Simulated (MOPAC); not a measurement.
# C5H8O (propargylethyl ether): PM6-D3H4

What is the adiabatic ionisation energy of C5H8O (propargylethyl ether) at PM6-D3H4? 

Program for the calculation: MOPAC 23.2.5.

7 further runs of the same task are left out: 2 that didn't finish, 5 set aside as unsound or not needed.

### Step 1. The molecule

The species is C5H8O (14 atoms), meant as a singlet with charge 0. SMILES: `C#CCOCC`. All atoms were displaced at random from a relaxed shape. The run starts from this shape.

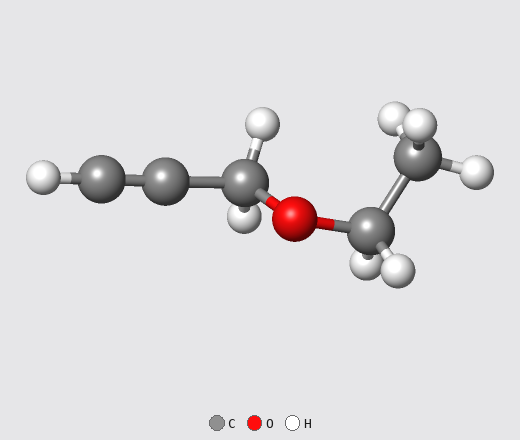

The structure, seen from a chosen angle (carbon grey, oxygen red, hydrogen white).

### Step 2. A geometry optimisation at PM6-D3H4

run.mop

```
PM6-D3H4 EF BONDS GNORM=0.01 MULLIK DISP CYCLES=300 AUX(PRECISION=9) THREADS=1
C5H8O optimise
C#CCOCC
C -3.226749 1 -0.702401 1 1.123664 1
C -2.179116 1 -0.602989 1 0.588998 1
C -0.887677 1 -0.473980 1 -0.106119 1
O 0.101486 1 -0.050391 1 0.820699 1
C 1.412805 1 -0.065757 1 0.248894 1
C 1.653917 1 1.033013 1 -0.769872 1
H -4.176157 1 -0.787034 1 1.627879 1
H -1.002064 1 0.218804 1 -0.925729 1
H -0.620383 1 -1.464627 1 -0.520958 1
H 1.618503 1 -1.073602 1 -0.181881 1
H 2.079306 1 0.039972 1 1.119869 1
H 1.417559 1 2.027482 1 -0.322178 1
H 1.067822 1 0.917512 1 -1.656509 1
H 2.701341 1 1.024152 1 -1.046097 1
```

The run is started by

```
mopac run.mop
```

run.out:

```text
MOPAC v23.2.5
PM6-D3H4 CALCULATION RESULTS

 *  PM6-D3H4   - CORRECT DISPERSION AND HYDROGEN BOND TERMS USING THE D3H4 METHOD
 *  EF         - USE EF ROUTINE FOR MINIMUM SEARCH
 *  THREADS=1  - MULTI-THREADING NOT USED
 *  CYCLES=    - DO A MAXIMUM OF 300 STEPS
 *  GNORM      - EXIT WHEN GRADIENT NORM DROPS BELOW 0.010
 *  AUX        - OUTPUT AUXILIARY INFORMATION
 *  DISP       - PRINT DISPERSION AND HYDROGEN BOND ENERGIES
 *  BONDS      - FINAL BOND-ORDER MATRIX TO BE PRINTED
 *  MULLIK     - THE MULLIKEN ANALYSIS TO BE PERFORMED
PM6-D3H4 EF BONDS GNORM=0.01 MULLIK DISP CYCLES=300 AUX(PRECISION=9) THREADS=1
 C5H8O optimise
 C#CCOCC
   ATOM   CHEMICAL          X               Y               Z
  NUMBER   SYMBOL      (ANGSTROMS)     (ANGSTROMS)     (ANGSTROMS)

     1       C         -3.22674900  *  -0.70240100  *   1.12366400  *
     2       C         -2.17911600  *  -0.60298900  *   0.58899800  *
     3       C         -0.88767700  *  -0.47398000  *  -0.10611900  *
     4       O          0.10148600  *  -0.05039100  *   0.82069900  *
     5       C          1.41280500  *  -0.06575700  *   0.24889400  *
     6       C          1.65391700  *   1.03301300  *  -0.76987200  *
     7       H         -4.17615700  *  -0.78703400  *   1.62787900  *
     8       H         -1.00206400  *   0.21880400  *  -0.92572900  *
     9       H         -0.62038300  *  -1.46462700  *  -0.52095800  *
    10       H          1.61850300  *  -1.07360200  *  -0.18188100  *
    11       H          2.07930600  *   0.03997200  *   1.11986900  *
    12       H          1.41755900  *   2.02748200  *  -0.32217800  *
    13       H          1.06782200  *   0.91751200  *  -1.65650900  *
    14       H          2.70134100  *   1.02415200  *  -1.04609700  *

          CARTESIAN COORDINATES

    NO.       ATOM           X           Y           Z

     1         C         -3.2267     -0.7024      1.1237
     2         C         -2.1791     -0.6030      0.5890
     3         C         -0.8877     -0.4740     -0.1061
     4         O          0.1015     -0.0504      0.8207
     5         C          1.4128     -0.0658      0.2489
     6         C          1.6539      1.0330     -0.7699
     7         H         -4.1762     -0.7870      1.6279
     8         H         -1.0021      0.2188     -0.9257
     9         H         -0.6204     -1.4646     -0.5210
    10         H          1.6185     -1.0736     -0.1819
    11         H          2.0793      0.0400      1.1199
    12         H          1.4176      2.0275     -0.3222
    13         H          1.0678      0.9175     -1.6565
    14         H          2.7013      1.0242     -1.0461

           Empirical Formula: C5 H8 O  =    14 atoms

      MOLECULAR POINT GROUP   :   C1

      RHF CALCULATION, NO. OF DOUBLY OCCUPIED LEVELS = 17

          Geometry optimization using EF

          DIAGONAL MATRIX USED AS START HESSIAN

 CYCLE:     1 TIME:   0.012 TIME LEFT:  2.00D  GRAD.:   151.221 HEAT:  19.45267
 CYCLE:     2 TIME:   0.008 TIME LEFT:  2.00D  GRAD.:    88.486 HEAT:  17.86555
 CYCLE:     3 TIME:   0.000 TIME LEFT:  2.00D  GRAD.:    66.128 HEAT:  16.98581
 CYCLE:     4 TIME:   0.008 TIME LEFT:  2.00D  GRAD.:    25.896 HEAT:  15.45624
 CYCLE:     5 TIME:   0.008 TIME LEFT:  2.00D  GRAD.:    29.379 HEAT:  15.00958
 CYCLE:     6 TIME:   0.004 TIME LEFT:  2.00D  GRAD.:    23.045 HEAT:  14.62481
 CYCLE:     7 TIME:   0.004 TIME LEFT:  2.00D  GRAD.:    19.510 HEAT:  14.53962
 CYCLE:     8 TIME:   0.004 TIME LEFT:  2.00D  GRAD.:    13.355 HEAT:  14.48514
 CYCLE:     9 TIME:   0.004 TIME LEFT:  2.00D  GRAD.:    17.664 HEAT:  14.43535
 CYCLE:    10 TIME:   0.004 TIME LEFT:  2.00D  GRAD.:    10.552 HEAT:  14.39879
[... 126 lines of further cycles ...]
 CYCLE:   137 TIME:   0.004 TIME LEFT:  2.00D  GRAD.:     0.039 HEAT:  10.77639
 CYCLE:   138 TIME:   0.004 TIME LEFT:  2.00D  GRAD.:     1.123 HEAT:  10.77849
 CYCLE:   139 TIME:   0.004 TIME LEFT:  2.00D  GRAD.:     0.029 HEAT:  10.77638
 CYCLE:   140 TIME:   0.004 TIME LEFT:  2.00D  GRAD.:     0.054 HEAT:  10.77638
 CYCLE:   141 TIME:   0.004 TIME LEFT:  2.00D  GRAD.:     0.033 HEAT:  10.77638
 CYCLE:   142 TIME:   0.004 TIME LEFT:  2.00D  GRAD.:     0.027 HEAT:  10.77637
 CYCLE:   143 TIME:   0.004 TIME LEFT:  2.00D  GRAD.:     0.043 HEAT:  10.77637
 CYCLE:   144 TIME:   0.008 TIME LEFT:  2.00D  GRAD.:     0.026 HEAT:  10.77637
 CYCLE:   145 TIME:   0.004 TIME LEFT:  2.00D  GRAD.:     0.027 HEAT:  10.77637
 CYCLE:   146 TIME:   0.004 TIME LEFT:  2.00D  GRAD.:     0.026 HEAT:  10.77637

 HEAT OF FORMATION IS ESSENTIALLY STATIONARY

 -------------------------------------------------------------------------------
 PM6-D3H4 EF BONDS GNORM=0.01 MULLIK DISP CYCLES=300 AUX(PRECISION=9) THREADS=1
 C5H8O optimise
 C#CCOCC

     GEOMETRY OPTIMISED USING EIGENVECTOR FOLLOWING (EF).
     SCF FIELD WAS ACHIEVED

                              PM6-D3H4 CALCULATION

          FINAL HEAT OF FORMATION =         10.77637 KCAL/MOL =      45.08835 KJ/MOL

          TOTAL ENERGY            =     -23317.79454 KCAL/MOL = ELECTRONIC ENERGY + CORE-CORE REPULSION
          ENERGY OF ATOMS         =      23310.08178 KCAL/MOL
                              SUM =         -7.71276 KCAL/MOL
          DISPERSION ENERGY       =         -1.41614 KCAL/MOL
          H - H CORRECTION ENERGY =          7.90527 KCAL/MOL
                              SUM =         -1.22363 KCAL/MOL = FINAL HEAT OF FORMATION

     *    WARNING - An energy term is incorrect or missing!

     *    FINAL HEAT OF FORMATION     =     10.77637 KCAL/MOL
     *    SUM OF CONTRIBUTIONS TO HoF =     -1.22363 KCAL/MOL
     *                     DIFFERENCE =     12.00000 KCAL/MOL

          TOTAL ENERGY            =      -1011.15527 EV
          ELECTRONIC ENERGY       =      -3909.81775 EV
          CORE-CORE REPULSION     =       2898.66248 EV
          COSMO AREA              =        136.95 SQUARE ANGSTROMS
          COSMO VOLUME            =        125.60 CUBIC ANGSTROMS

          GRADIENT NORM           =          0.02564          =       0.00685 PER ATOM
          IONIZATION POTENTIAL    =         10.088600 EV
          HOMO LUMO ENERGIES (EV) =        -10.089  1.172
          NO. OF FILLED LEVELS    =         17
          MOLECULAR WEIGHT        =         84.1176         POINT GROUP:  C1

          MOLECULAR DIMENSIONS (Angstroms)

            Atom       Atom       Distance
            H    12    H     7     6.26913
            H    14    H     8     4.33319
            H    11    H    13     3.09511

          SCF CALCULATIONS        =        164

          WALL-CLOCK TIME         =      0.684 SECONDS
          COMPUTATION TIME        =      0.529 SECONDS

   ATOM   CHEMICAL          X               Y               Z
  NUMBER   SYMBOL      (ANGSTROMS)     (ANGSTROMS)     (ANGSTROMS)

     1       C         -2.34607077  *  -1.60622782  *   0.95206365  *
     2       C         -1.85945464  *  -0.62763710  *   0.44578235  *
     3       C         -1.27672149  *   0.55203476  *  -0.15929159  *
     4       O         -0.11415179  *   1.02183280  *   0.54786564  *
     5       C          1.02007036  *   0.12905173  *   0.60044968  *
     6       C          1.71551248  *   0.01310697  *  -0.75091002  *
     7       H         -2.76702677  *  -2.44390787  *   1.38554383  *
     8       H         -1.95571740  *   1.43819582  *  -0.04631049  *
     9       H         -1.00962504  *   0.36278886  *  -1.22669285  *
    10       H          0.69000799  *  -0.86004695  *   0.98358542  *
    11       H          1.65119094  *   0.67590163  *   1.34155193  *
    12       H          1.75670951  *   1.01812147  *  -1.23211370  *
    13       H          1.16902464  *  -0.68494781  *  -1.42152708  *
    14       H          2.75297443  *  -0.36383324  *  -0.61134398  *

                             CARTESIAN COORDINATES

   1    C       -2.346070770    -1.606227819     0.952063652
   2    C       -1.859454645    -0.627637100     0.445782352
   3    C       -1.276721495     0.552034763    -0.159291590
   4    O       -0.114151787     1.021832803     0.547865643
   5    C        1.020070361     0.129051727     0.600449684
   6    C        1.715512477     0.013106966    -0.750910021
   7    H       -2.767026771    -2.443907868     1.385543831
   8    H       -1.955717396     1.438195818    -0.046310490
   9    H       -1.009625039     0.362788856    -1.226692847
  10    H        0.690007986    -0.860046949     0.983585418
  11    H        1.651190939     0.675901631     1.341551932
  12    H        1.756709507     1.018121474    -1.232113698
  13    H        1.169024637    -0.684947812    -1.421527082
  14    H        2.752974435    -0.363833243    -0.611343982

           Empirical Formula: C5 H8 O  =    14 atoms

      MOLECULAR POINT GROUP   :   C1

                  EIGENVALUES
 -29.78323 -27.14533 -26.46074 -24.76766 -21.63295 -18.60723 -17.12710 -16.70053
 -15.73890 -14.44573 -14.14794 -13.37818 -12.62979 -11.93539 -11.22806 -10.93956
 -10.08860   1.17191   1.58742   2.43426   3.87909   4.03816   4.15544   5.18088
   5.24075   5.38285   5.58247   5.74658   5.87853   6.05588   6.49944   6.90132

              NET ATOMIC CHARGES AND DIPOLE CONTRIBUTIONS

  ATOM NO.   TYPE          CHARGE      No. of ELECS.   s-Pop       p-Pop
    1          C          -0.212809        4.2128     1.15102     3.06179
    2          C          -0.116747        4.1167     1.13518     2.98157
    3          C           0.036644        3.9634     1.08248     2.88088
    4          O          -0.452197        6.4522     1.86025     4.59195
    5          C           0.033302        3.9667     1.10172     2.86498
    6          C          -0.529613        4.5296     1.09933     3.43029
    7          H           0.195445        0.8046     0.80456
    8          H           0.162593        0.8374     0.83741
    9          H           0.135706        0.8643     0.86429
   10          H           0.118205        0.8818     0.88179
   11          H           0.138231        0.8618     0.86177
   12          H           0.172311        0.8277     0.82769
   13          H           0.158179        0.8418     0.84182
   14          H           0.160750        0.8392     0.83925
 DIPOLE           X         Y         Z       TOTAL
 POINT-CHG.     0.436    -1.074    -1.093     1.593
 HYBRID        -0.029    -0.072     0.041     0.088
 SUM            0.407    -1.146    -1.052     1.608

          ATOMIC ORBITAL ELECTRON POPULATIONS

     Atom    s        px        py        pz
    1  C   1.15102   1.00899   1.03553   1.01728
    2  C   1.13518   0.99731   0.98666   0.99760
    3  C   1.08248   0.88224   0.99220   1.00645
    4  O   1.86025   1.30278   1.50464   1.78453
    5  C   1.10172   0.86516   1.00636   0.99345
    6  C   1.09933   1.14875   1.18528   1.09626
    7  H   0.80456
    8  H   0.83741
    9  H   0.86429
   10  H   0.88179
   11  H   0.86177
   12  H   0.82769
   13  H   0.84182
   14  H   0.83925

          BONDING CONTRIBUTION OF EACH M.O.

  1.3165  1.8757  1.7498  1.7059  1.7991  1.8828  1.8603  1.7066  1.7918  1.8789
  1.9404  1.8145  1.7753  1.8409  1.9419  1.8663  0.6757 -1.9901 -2.0099 -1.8944
 -2.0140 -1.9819 -1.9063 -1.9718 -1.9411 -1.9488 -1.9630 -1.9840 -1.9821 -1.9648
 -1.9248 -1.9452

            (VALENCIES)   BOND ORDERS

     1  C     (3.954)     2  C 2.941     7  H 0.951     4  O 0.022     9  H 0.013     8  H 0.013     3  C 0.012

     2  C     (3.974)     1  C 2.941     3  C 1.004     4  O 0.020

     3  C     (3.900)     2  C 1.004     9  H 0.954     4  O 0.949     8  H 0.944    11  H 0.014     1  C 0.012
                          5  C 0.012

     4  O     (1.980)     3  C 0.949     5  C 0.938     1  C 0.022     6  C 0.022     2  C 0.020     9  H 0.010

     5  C     (3.893)     6  C 0.996    10  H 0.969    11  H 0.959     4  O 0.938     8  H 0.013     3  C 0.012

     6  C     (3.918)     5  C 0.996    13  H 0.969    14  H 0.963    12  H 0.963     4  O 0.022

     7  H     (0.962)     1  C 0.951

     8  H     (0.974)     3  C 0.944     1  C 0.013     5  C 0.013

     9  H     (0.982)     3  C 0.954     1  C 0.013     4  O 0.010

    10  H     (0.986)     5  C 0.969

    11  H     (0.981)     5  C 0.959     3  C 0.014

    12  H     (0.970)     6  C 0.963

    13  H     (0.975)     6  C 0.969

    14  H     (0.974)     6  C 0.963

           MULLIKEN POPULATION ANALYSIS

        MULLIKEN POPULATIONS AND CHARGES

      NO.  ATOM   POPULATION      CHARGE
        1    C     4.256593     -0.256593
        2    C     4.136355     -0.136355
        3    C     4.028180     -0.028180
        4    O     6.480552     -0.480552
        5    C     4.025720     -0.025720
        6    C     4.666552     -0.666552
        7    H     0.747836      0.252164
        8    H     0.793794      0.206206
        9    H     0.823486      0.176514
       10    H     0.842066      0.157934
       11    H     0.820951      0.179049
       12    H     0.781947      0.218053
       13    H     0.798674      0.201326
       14    H     0.797294      0.202706

          Chemical-Potential Equalization

          Energy                    =  -1.2286188302820051   kcal/mol
          Pot(1)                    =   0.0342591104916314   eV
          Dipole correction(1)      =   0.0084668259423717   au

 *                    *
 * JOB ENDED NORMALLY *
 *                    *

 TOTAL JOB TIME:             0.69 SECONDS

 == MOPAC DONE ==
```

Wall time 0.72 s (1 thread of Intel Xeon Platinum 8259CL at 2.50GHz (Skylake/Cascade Lake), shared host).

Step by step:

```
step  energy from the first frame kept (eV)  largest force (eV/Å)
   0                                 0.0000                4.0727
   6                                -0.2131                0.5968
  12                                -0.2248                0.1802
  18                                -0.2352                0.0684
  24                                -0.2372                0.0469
  30                                -0.2416                0.0839
  36                                -0.2436                0.0680
  42                                -0.2444                0.0149
  48                                -0.2449                0.0111
  54                                -0.2450                0.0064
  60                                -0.2451                0.0133
  66                                -0.2473                0.0666
  72                                -0.2493                0.0524
  78                                -0.2584                0.9650
  84                                -0.2852                0.0870
  90                                -0.3182                0.1271
  96                                -0.3555                0.5062
 102                                -0.3598                0.1131
 108                                -0.3696                0.1711
 114                                -0.3730                0.0963
 120                                -0.3760                0.0437
 126                                -0.3762                0.0103
 132                                -0.3762                0.0015
 138                                -0.3762                0.0006
 144                                -0.3762                0.0007
 145                                -0.3762                0.0008
```

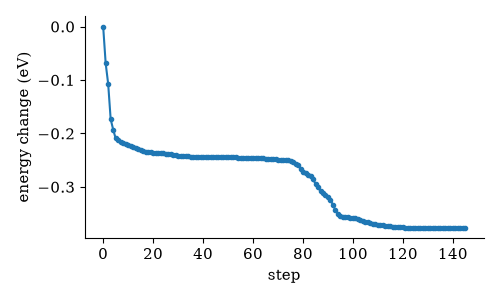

Energy along the run.

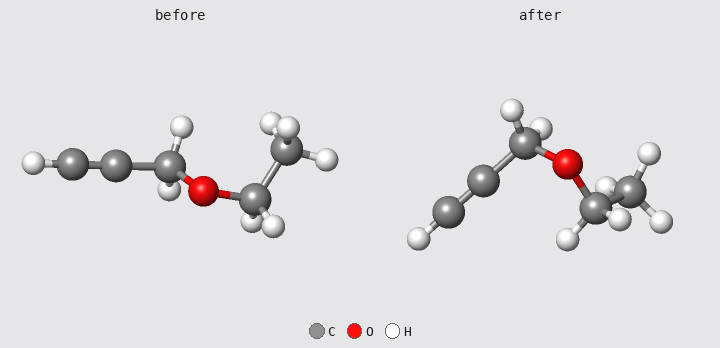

Before and after, at one scale.

After the run. Bond lengths: C1–C2 1.204 Å, C2–C3 1.448 Å, C3–O4 1.440 Å, O4–C5 1.444 Å, C5–C6 1.524 Å, C1–H7 1.033 Å, C3–H8 1.122 Å, C3–H9 1.116 Å, C5–H10 1.111 Å, C5–H11 1.117 Å, C6–H12 1.115 Å, C6–H13 1.112 Å, C6–H14 1.113 Å. Some angles: C1–C2–C3 179.8°, C2–C3–O4 112.7°, C3–O4–C5 116.8°, O4–C5–C6 111.9°, C2–C1–H7 179.8°, C2–C3–H8 111.0°, C2–C3–H9 111.0°, O4–C3–H8 100.5°, O4–C3–H9 109.4°, O4–C5–H10 109.2°.

(Part 1 of 2 ends here.)
